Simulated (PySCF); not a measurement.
| atom | x (Å) | y (Å) | z (Å) |
| --- | --- | --- | --- |
| C | -0.5451 | -1.4877 | 0.2750 |
| N | -1.0795 | -0.3748 | -0.3431 |
| C | -1.8688 | 0.4994 | 0.4840 |
| C | -0.1967 | 0.2955 | -1.2596 |
| Si | 1.3790 | 0.9418 | -0.3347 |
| As | 1.6144 | -0.5167 | 1.4401 |
| H | -1.2083 | -1.9530 | 0.9912 |
| H | -0.0903 | -2.1852 | -0.4200 |
| H | -1.2458 | 1.0584 | 1.1960 |
| H | -2.5932 | -0.0888 | 1.0450 |
| H | -2.4012 | 1.2119 | -0.1464 |
| H | -0.7409 | 1.0983 | -1.7551 |
| H | 0.1036 | -0.4215 | -2.0258 |
| H | 1.0813 | 2.3279 | 0.0778 |
| H | 2.4330 | 1.0462 | -1.3553 |
| H | 3.0057 | 0.1102 | 1.7753 |
| H | 2.3459 | -1.5499 | 0.6446 |

Geometry: GFN2-xTB.

Method: UKS B3LYP, def2-TZVP-core on As, pcH-1 on C H N Si, non-relativistic, mean-field spin-orbit, GIAO (PySCF).

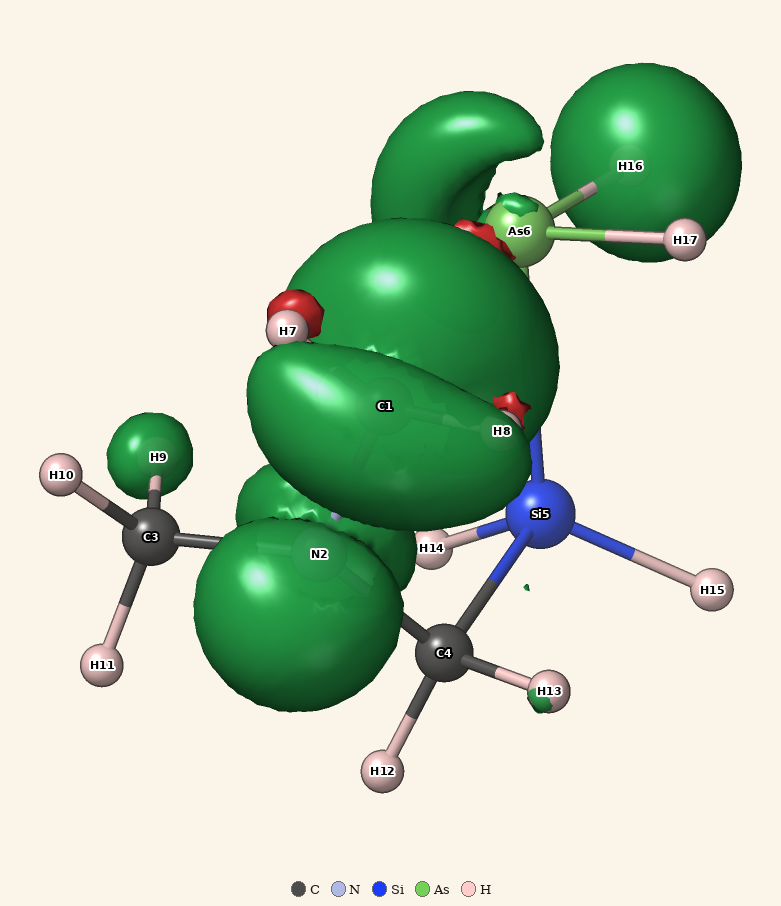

C3H11AsNSi (SMILES [CH2]N(C)C[SiH2][AsH2]) (doublet). Isosurfaces of the spin density (α minus β) at +0.015 (green) and −0.015 e/Å³ (red), seen at an oblique angle.

**Which atoms carry the spin?**

The unpaired spin (1 electron) lies mostly on C1 (about 0.4), N2 (about 0.2), As6 (about 0.1) and H16 (about 0.1), in electrons by Hirshfeld's partition.

Run time: the PySCF run behind this (17 atoms in its input) took 96 s (wall time) on one thread of AMD EPYC 9R45, with a peak memory of 1.4 GiB. The host was shared with other jobs, which can slow a run.
